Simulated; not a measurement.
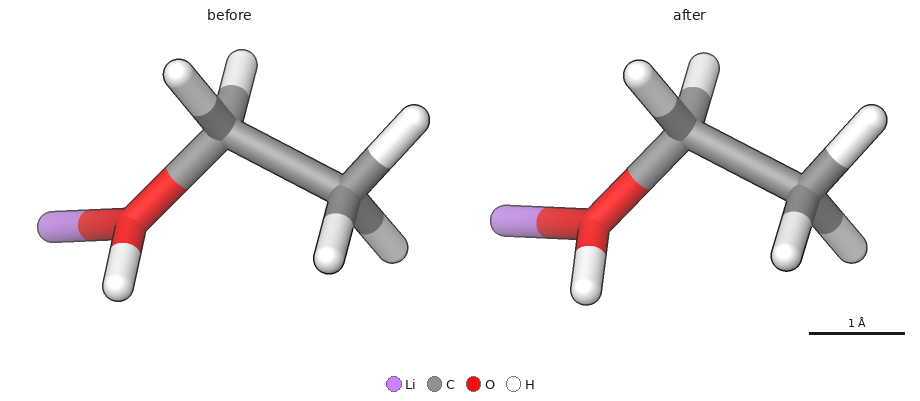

The structure of C2H6LiO (charge +1) before (left) and after (right) a relaxation, at one scale.

The picture is a stick view, seen at a tilt.

These are results of an electronic-structure code, RKS PBE0-D4/def2-TZVP, not measurements.

Input
```yaml
crystal:
  periodic: [false, false, false]
  atoms:
    - {symbol: Li, position_ang: [-0.033142, -0.279188, -2.907001]}
    - {symbol: C, position_ang: [0.109050, -0.422206, 1.110521]}
    - {symbol: C, position_ang: [0.306900, 0.489787, -0.079350]}
    - {symbol: O, position_ang: [-0.540077, 0.094480, -1.219521]}
    - {symbol: H, position_ang: [0.774819, -0.101100, 1.936610]}
    - {symbol: H, position_ang: [0.350940, -1.475786, 0.867742]}
    - {symbol: H, position_ang: [-0.930819, -0.372047, 1.495672]}
    - {symbol: H, position_ang: [1.346318, 0.445060, -0.464158]}
    - {symbol: H, position_ang: [0.081462, 1.549837, 0.160501]}
    - {symbol: H, position_ang: [-1.465452, 0.071163, -0.901016]}
basis:
  gaussian: {orbitals: def2-TZVP}
total_charge: 1
hamiltonian: {xc: pbe0, dispersion: d4}
relax: {f_tol: 0.005, max_steps: 200}
```

Launched with:
```bash
dft run in.yaml --threads 4 --pin off --events-out ev --progress --plain --max-ram 9574MiB
```

Summarise the run.

Over 7 geometry steps the energy falls by 3.52 kJ/mol. Largest force component: 0.7 eV/Å at the start, 0.0045 eV/Å at the end. The atom that moves furthest after the best rigid fit is Li1 (0.11 Å). By element the largest moves are Li 0.11 Å, H 0.10 Å, O 0.03 Å, C 0.02 Å. Some distances before and after: C2–H5 1.109 → 1.092 Å, O4–H10 0.979 → 0.964 Å, C3–O4 1.474 → 1.461 Å, C2–C3 1.512 → 1.502 Å. Cost: 8.5 s on 4 threads of Intel Xeon Platinum 8488C, on a shared host.
